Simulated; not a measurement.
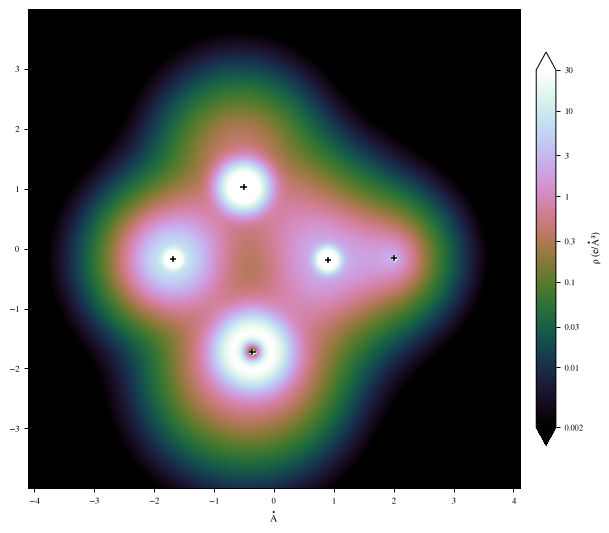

The electron density on a plane through atoms (crosses mark nuclei in the plane).

These are results of isolated molecule in a Gaussian basis; Kohn-Sham density functional theory, functional PBE0, not measurements.

Candidates:
A. H₆Si₃
B. FH₆NOSi₂
C. CH₃OSbSi

Q: Which system is this?

A: Candidate C: CH₃OSbSi on the plane of atoms Sb3, O2 and Si4, which holds C, O, Sb, Si and H. Si–O (1.69 Å): the density is about 1.1 e/Å³ at the midpoint. C–Si (1.87 Å): the density is about 0.93 e/Å³ at the midpoint.

Time and hardware: 3 timed runs behind this (inputs of 7 to 11 atoms) took 4.8 to 14 s of wall time each, on 1 to 2 threads of Arm Neoverse V1 or Arm Neoverse V2. The hosts were shared, and the program was a development build.
